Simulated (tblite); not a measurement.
## Run report: C₅H₁₂FNSi, geometry relaxation (part 2 of 2)

C₅H₁₂FNSi; GFN2-xTB geometry optimisation, gas phase (tblite 0.8.0). It belongs to a series of runs on one base structure; here: H on C replaced by F.

Geometry of the input (Å):
```
N  -2.2855  0.9132  1.4401
Si -0.7514  0.8963  0.5669
C  -1.0021  0.4194  -1.1959
C  -0.9167  -1.0387  -0.9521
C  0.0035  -0.7424  0.2316
C  1.4162  -0.5949  -0.2826
C  2.3204  0.0852  0.6929
F  3.5980  0.1719  0.1534
H  -2.7233  1.8462  1.2528
H  -2.9335  0.1588  1.1286
H  0.1744  1.9584  0.8387
H  -0.2679  0.8842  -1.8628
H  -2.0484  0.7057  -1.4938
H  -1.8388  -1.5870  -0.6794
H  -0.2998  -1.5939  -1.7031
H  -0.0785  -1.5119  1.0309
H  1.4667  0.0223  -1.2245
H  1.8278  -1.6070  -0.5297
H  2.3221  -0.4965  1.6582
H  2.0115  1.1213  0.9266
```

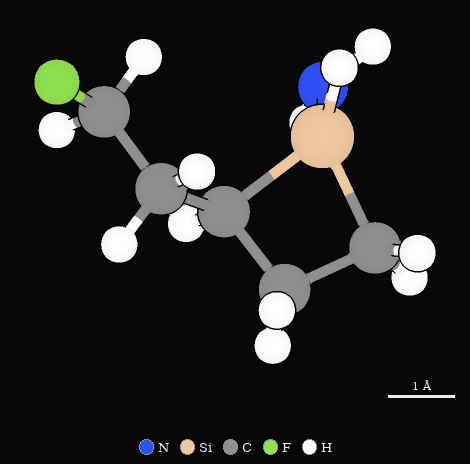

Figure 1. The geometry at step 105 of the log (ball-and-stick view, seen at a tilt).

Trajectory as extended XYZ, continued
```
20
Properties=species:S:1:pos:R:3:forces:R:3 step=45 energy=-712.86566
N    -2.0225    0.9395    1.5396    0.0230   0.0190  -0.0190
Si   -0.8648    1.0666    0.2720    0.0920   0.0050  -0.0390
C    -1.3023    0.4412   -1.4867    0.0060  -0.0580  -0.0220
C    -0.8351   -0.9758   -1.0975    0.0040   0.0010   0.0440
C     0.0208   -0.6341    0.1451   -0.0260   0.0690   0.0590
C     1.5002   -0.6030   -0.2070   -0.0370  -0.0090   0.0140
C     2.3712   -0.0621    0.9137    0.0130   0.0020  -0.0300
F     3.6827   -0.0177    0.4942    0.0540   0.0600   0.0210
H    -2.5580    1.7477    1.8026   -0.0760   0.0430   0.0140
H    -2.5956    0.1120    1.5725   -0.0330   0.0050   0.0590
H    -0.2370    2.3762    0.4270    0.0440  -0.0790   0.0030
H    -0.6752    0.8483   -2.2768   -0.0160   0.0610   0.0110
H    -2.3322    0.4989   -1.8314   -0.0120  -0.0480  -0.0180
H    -1.6917   -1.5905   -0.8208    0.0460  -0.0420  -0.0070
H    -0.2709   -1.5002   -1.8708   -0.0740   0.0500  -0.0070
H    -0.1344   -1.3250    0.9778    0.0300  -0.0110  -0.0470
H     1.6465    0.0302   -1.0853    0.0370  -0.0160   0.0060
H     1.8431   -1.6107   -0.4584    0.0280  -0.0170  -0.0270
H     2.3642   -0.6920    1.8091   -0.1050  -0.0360  -0.0370
H     2.0857    0.9610    1.1778    0.0050   0.0030   0.0190
20
Properties=species:S:1:pos:R:3:forces:R:3 step=60 energy=-712.90098
N    -1.8950    1.0456    1.5767   -0.0250  -0.0170   0.0050
Si   -0.8480    1.0618    0.2090   -0.0280  -0.0440   0.0340
C    -1.4074    0.3903   -1.4985   -0.0050  -0.0260  -0.0270
C    -0.8163   -0.9944   -1.1622    0.0100   0.0050   0.0050
C     0.0403   -0.6312    0.0703   -0.0050   0.0200   0.0320
C     1.5283   -0.5536   -0.2363   -0.0100  -0.0100   0.0000
C     2.2905   -0.0948    0.9944    0.0030  -0.0050  -0.0150
F     3.6408   -0.0144    0.7396    0.0070   0.0070  -0.0090
H    -2.4903    1.8347    1.7679    0.0210  -0.0040  -0.0250
H    -2.3777    0.1871    1.7960    0.0060   0.0620   0.0090
H    -0.1118    2.3198    0.2529   -0.0130   0.0180   0.0030
H    -0.8964    0.8461   -2.3443   -0.0060   0.0020   0.0010
H    -2.4681    0.3688   -1.7416    0.0030  -0.0100   0.0080
H    -1.6040   -1.6933   -0.8831   -0.0120  -0.0110  -0.0250
H    -0.2415   -1.4441   -1.9711    0.0120   0.0370  -0.0250
H    -0.1005   -1.3350    0.8932   -0.0070  -0.0050   0.0090
H     1.7062    0.1474   -1.0548    0.0200  -0.0050   0.0230
H     1.9105   -1.5314   -0.5440   -0.0020  -0.0140  -0.0090
H     2.1694   -0.8003    1.8233    0.0190   0.0020  -0.0060
H     1.9658    0.9017    1.3097    0.0130  -0.0010   0.0120
20
Properties=species:S:1:pos:R:3:forces:R:3 step=75 energy=-712.91115
N    -1.8530    1.1257    1.6065   -0.0020   0.0060   0.0010
Si   -0.8774    1.0460    0.1907    0.0040   0.0080  -0.0170
C    -1.4749    0.3511   -1.4952   -0.0050   0.0020  -0.0110
C    -0.7755   -0.9958   -1.2184   -0.0080   0.0020  -0.0080
C     0.0383   -0.6314    0.0447    0.0210  -0.0140   0.0010
C     1.5342   -0.5493   -0.2210    0.0270   0.0030   0.0080
C     2.2805   -0.1351    1.0354   -0.0050   0.0030  -0.0020
F     3.6313   -0.0196    0.7914   -0.0280  -0.0030  -0.0020
H    -2.4471    1.9271    1.7371   -0.0100   0.0140   0.0200
H    -2.3112    0.2975    1.9507   -0.0060  -0.0170  -0.0250
H    -0.1572    2.3165    0.1536    0.0190  -0.0130  -0.0020
H    -1.0386    0.8575   -2.3545   -0.0300  -0.0110  -0.0090
H    -2.5423    0.2593   -1.6884    0.0150  -0.0060   0.0210
H    -1.4979   -1.7828   -1.0040   -0.0070   0.0130  -0.0140
H    -0.1500   -1.3331   -2.0450    0.0060   0.0140   0.0220
H    -0.1223   -1.3457    0.8546   -0.0130  -0.0110   0.0160
H     1.7340    0.1799   -1.0090    0.0120  -0.0130   0.0010
H     1.9177   -1.5189   -0.5548   -0.0110   0.0120  -0.0050
H     2.1685   -0.8802    1.8307    0.0180   0.0190  -0.0070
H     1.9376    0.8418    1.3919    0.0030  -0.0090   0.0120
20
Properties=species:S:1:pos:R:3:forces:R:3 step=90 energy=-712.91647
N    -1.8177    1.1783    1.5991    0.0070  -0.0160  -0.0090
Si   -0.8738    1.0491    0.1632   -0.0160   0.0260   0.0310
C    -1.5321    0.3227   -1.4868    0.0060  -0.0010   0.0310
C    -0.7439   -0.9851   -1.2612   -0.0070  -0.0160   0.0100
C     0.0338   -0.6323    0.0293   -0.0260   0.0010  -0.0040
C     1.5356   -0.5496   -0.1973   -0.0090   0.0000   0.0010
C     2.2680   -0.1611    1.0740    0.0070   0.0020   0.0160
F     3.6129    0.0019    0.8254    0.0080   0.0040   0.0110
H    -2.3908    1.9941    1.7404    0.0230  -0.0260  -0.0090
H    -2.2801    0.3611    1.9670    0.0070   0.0390  -0.0380
H    -0.1059    2.2905    0.0766   -0.0290  -0.0170   0.0020
H    -1.2189    0.8418   -2.3896   -0.0050   0.0110  -0.0050
H    -2.6052    0.1619   -1.5683   -0.0120   0.0000  -0.0100
H    -1.4120   -1.8338   -1.1136    0.0370   0.0080   0.0040
H    -0.0748   -1.2252   -2.0877   -0.0320   0.0200   0.0050
H    -0.1570   -1.3531    0.8274    0.0120   0.0080   0.0050
H     1.7505    0.2010   -0.9601    0.0200  -0.0160  -0.0420
H     1.9188   -1.5108   -0.5511    0.0310  -0.0120  -0.0030
H     2.1867   -0.9342    1.8449   -0.0110  -0.0020   0.0000
H     1.9008    0.7935    1.4655   -0.0110  -0.0120   0.0020
20
Properties=species:S:1:pos:R:3:forces:R:3 step=105 energy=-712.92594
N    -1.7023    1.2566    1.6019   -0.0310  -0.0170  -0.0190
Si   -0.8693    1.0662    0.1047   -0.0390   0.0020   0.0100
C    -1.6580    0.2545   -1.4447    0.0150   0.0010  -0.0370
C    -0.6951   -0.9492   -1.3402    0.0010   0.0010  -0.0010
C     0.0557   -0.6052   -0.0316   -0.0140  -0.0040  -0.0040
C     1.5701   -0.5595   -0.1797   -0.0220  -0.0020  -0.0090
C     2.2279   -0.2173    1.1459   -0.0030  -0.0100   0.0060
F     3.5713    0.0318    0.9770    0.0120  -0.0010  -0.0040
H    -2.2256    2.1025    1.7575    0.0200   0.0010   0.0050
H    -2.2157    0.4698    1.9679    0.0120   0.0110   0.0170
H    -0.1308    2.3079   -0.1022    0.0060   0.0040  -0.0070
H    -1.5581    0.7877   -2.3890   -0.0310  -0.0170   0.0400
H    -2.7057   -0.0365   -1.3530    0.0870   0.0130   0.0040
H    -1.2207   -1.9029   -1.2875    0.0380   0.0210  -0.0110
H    -0.0072   -0.9878   -2.1850   -0.0360   0.0000   0.0160
H    -0.1868   -1.3205    0.7584    0.0030   0.0040  -0.0040
H     1.8526    0.1983   -0.9145   -0.0150  -0.0210   0.0030
H     1.9492   -1.5250   -0.5280    0.0090   0.0110  -0.0200
H     2.1535   -1.0471    1.8554   -0.0070   0.0030   0.0390
H     1.7899    0.6863    1.5836   -0.0050   0.0020  -0.0230
20
Properties=species:S:1:pos:R:3:forces:R:3 step=120 energy=-712.93218
N    -1.6234    1.3275    1.5994   -0.0150  -0.0200   0.0050
Si   -0.8809    1.0634    0.0676   -0.0010  -0.0120   0.0060
C    -1.7338    0.1834   -1.4060   -0.0210   0.0070  -0.0080
C    -0.6462   -0.9086   -1.4094    0.0160   0.0490   0.0030
C     0.0630   -0.5986   -0.0741   -0.0130   0.0110   0.0060
C     1.5811   -0.5703   -0.1634   -0.0050  -0.0060   0.0110
C     2.1863   -0.2609    1.1949    0.0050   0.0160   0.0100
F     3.5294    0.0229    1.0834   -0.0040  -0.0230   0.0020
H    -2.0855    2.2057    1.7625   -0.0040   0.0300   0.0080
H    -2.1500    0.5831    2.0294    0.0290  -0.0020  -0.0150
H    -0.1590    2.2912   -0.2515    0.0050   0.0070   0.0090
H    -1.8191    0.7051   -2.3555   -0.0060   0.0290  -0.0100
H    -2.7185   -0.2215   -1.1785   -0.0070  -0.0280   0.0140
H    -1.0379   -1.9208   -1.4737   -0.0360  -0.0630   0.0000
H     0.0392   -0.7589   -2.2402    0.0410  -0.0070  -0.0540
H    -0.2261   -1.3249    0.6894    0.0160  -0.0120   0.0060
H     1.8964    0.2039   -0.8660    0.0000   0.0040  -0.0090
H     1.9666   -1.5268   -0.5276   -0.0040  -0.0150   0.0070
H     2.1029   -1.1074    1.8850   -0.0040   0.0160  -0.0150
H     1.7103    0.6232    1.6314    0.0080   0.0200   0.0220
20
Properties=species:S:1:pos:R:3:forces:R:3 step=135 energy=-712.93472
N    -1.5818    1.3433    1.6015    0.0100   0.0100   0.0110
Si   -0.8931    1.0588    0.0505    0.0130   0.0090  -0.0060
C    -1.7584    0.1578   -1.4041   -0.0030   0.0290   0.0180
C    -0.6320   -0.8940   -1.4418   -0.0060   0.0050   0.0140
C     0.0624   -0.5939   -0.0958    0.0150   0.0040  -0.0050
C     1.5813   -0.5614   -0.1566    0.0060  -0.0070  -0.0080
C     2.1611   -0.2605    1.2150   -0.0010  -0.0050  -0.0180
F     3.5169   -0.0327    1.1354   -0.0040  -0.0080   0.0080
H    -2.0368    2.2221    1.7805   -0.0130   0.0060  -0.0030
H    -2.0688    0.5993    2.0736   -0.0140  -0.0190   0.0090
H    -0.1843    2.2856   -0.3029    0.0010   0.0040   0.0040
H    -1.8964    0.6846   -2.3448   -0.0040  -0.0050  -0.0150
H    -2.7163   -0.2897   -1.1433   -0.0060  -0.0100  -0.0050
H    -0.9916   -1.9179   -1.5301    0.0000  -0.0260  -0.0200
H     0.0476   -0.6998   -2.2709    0.0000  -0.0020   0.0140
H    -0.2370   -1.3288    0.6569    0.0110   0.0030  -0.0180
H     1.9095    0.2146   -0.8518   -0.0050  -0.0070   0.0000
H     1.9761   -1.5175   -0.5133   -0.0090  -0.0010  -0.0030
H     2.0265   -1.1032    1.9012    0.0010   0.0260   0.0210
H     1.7100    0.6437    1.6379    0.0080  -0.0070   0.0000
20
Properties=species:S:1:pos:R:3:forces:R:3 step=150 energy=-712.93732
N    -1.5956    1.3169    1.6112    0.0020   0.0000   0.0040
Si   -0.8905    1.0598    0.0616   -0.0040  -0.0060  -0.0010
C    -1.7562    0.1673   -1.3992    0.0040   0.0060   0.0050
C    -0.6295   -0.8839   -1.4449    0.0070   0.0020   0.0020
C     0.0655   -0.5926   -0.0976    0.0050  -0.0050   0.0000
C     1.5843   -0.5751   -0.1585    0.0030  -0.0010   0.0030
C     2.1672   -0.2330    1.2017    0.0010  -0.0010   0.0030
F     3.5375   -0.1159    1.1335    0.0000   0.0040  -0.0010
H    -2.0745    2.1831    1.7919    0.0010  -0.0050  -0.0040
H    -2.0731    0.5572    2.0689   -0.0020   0.0000   0.0020
H    -0.1890    2.2974   -0.2669    0.0010  -0.0020  -0.0070
H    -1.8970    0.6947   -2.3392   -0.0040   0.0080  -0.0040
H    -2.7131   -0.2830   -1.1382   -0.0030  -0.0040  -0.0010
H    -0.9842   -1.9091   -1.5473   -0.0040   0.0030   0.0030
H     0.0518   -0.6792   -2.2699   -0.0020   0.0000  -0.0020
H    -0.2374   -1.3292    0.6512   -0.0060  -0.0010  -0.0030
H     1.9207    0.1714   -0.8811   -0.0020   0.0010  -0.0040
H     1.9678   -1.5480   -0.4807    0.0000   0.0010   0.0050
H     1.9584   -1.0150    1.9391    0.0010   0.0000   0.0020
H     1.7819    0.7270    1.5614    0.0020  -0.0020  -0.0030
```

Key numbers

| quantity | value |
| --- | --- |
| outcome | converged |
| total energy | −712.9373 eV |
| hardware | 1 CPU thread, shared host |
| wall time | 3.8 s |
| peak memory | 0.18 GiB |
